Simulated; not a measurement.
# C4H7Cu (Cu(C2H4)(vinyl)): what the fields show

```xyz
12

Cu   -0.0786   -0.2855    0.0923
C     0.6212   -0.3980    2.0167
C    -0.6962   -0.0057    2.0283
H     0.9043   -1.4485    2.1525
H     1.4352    0.3352    2.0630
H    -0.9755    1.0532    2.0839
H    -1.5057   -0.7307    2.1739
C    -0.1091   -0.3441   -1.8008
C     0.1738    0.7165   -2.5869
H    -0.3671   -1.2636   -2.3568
H     0.4478    1.7001   -2.1781
H     0.1498    0.6712   -3.6881
```

Geometry: r2SCAN-D4/def2-SVP.

Level of theory: RKS PBE0-D4/def2-TZVP.

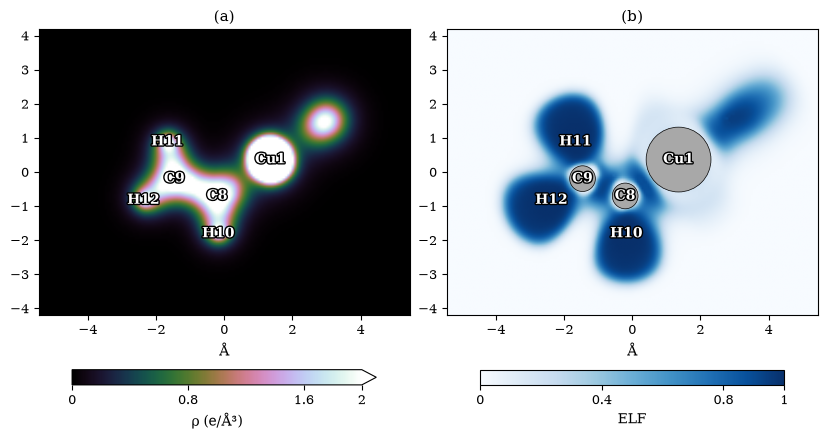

Figure 1. (a) total electron density; (b) ELF on the plane of atoms C9, C8 and H10. Grey discs cover the atomic cores in the ELF map.

Read the bonding off the picture.

Answer. Atoms in the plane: Cu, C and H.
C–C (1.35 Å): ρ at the midpoint is about 2.3 e/Å³; the ELF peaks at about 0.90 between the atoms, as expected for a covalent bond.
C–Cu (1.89 Å): ρ is about 0.84 e/Å³ halfway; the ELF peaks at about 0.90 in the valence shell of C, 0.7 Å from its nucleus, and is about 0.35 at the midpoint.
C–H (1.11 Å): the density is about 1.9 e/Å³ at the midpoint; the ELF climbs to about 1 towards the hydrogen, as it does in any bond to H: an ordinary covalent bond to hydrogen.

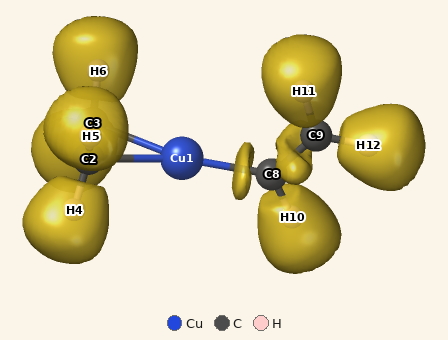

Figure 2. Isosurface of the electron localisation function at 0.8 (yellow), seen at a tilt. Core shells and regions of very low density are left out.

What do the ELF domains correspond to?

Answer. The ELF exceeds this value in two regions between bonded C–C atoms (shared pairs), seven regions around hydrogen nuclei and one lobe of the valence shell of C pointing towards Cu (polar bonds).

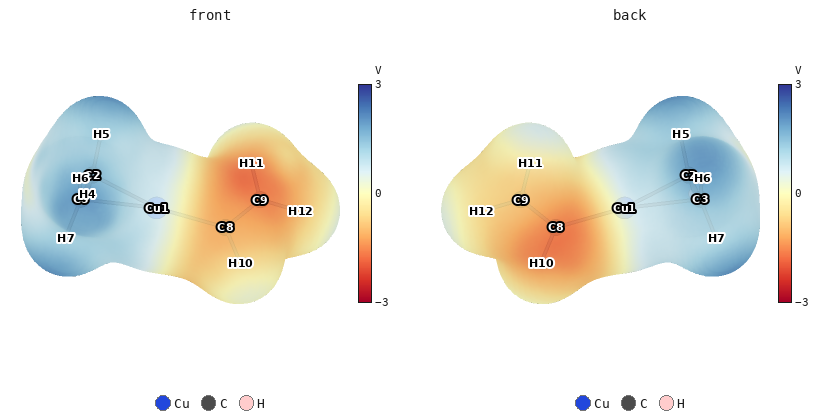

Figure 3. The molecular electrostatic potential painted on the density surface at 0.004 e/bohr³, seen from the front and from behind; the colour scale runs from red (negative) to blue (positive).

Which sites attract a positive test charge, and which a negative one?

Answer. A positive charge is drawn to the negative regions and a negative charge to the positive ones. The most negative region (about −1.8 V) lies over the π face of C8 and C9, the most positive (about +2.0 V) over H4, H5, H6 and H7.

Cost: the PBE0-D4/def2-TZVP single point behind this (12 atoms in its input) needed 4.3 s of wall time on 2 threads of AMD EPYC 7R13. Launch command: `dft run in.yaml --threads 2 --pin off --events-out ev --progress --plain --max-ram 32768MiB --backend cpu`. The host was shared, so the time is rough. The program was a development build.
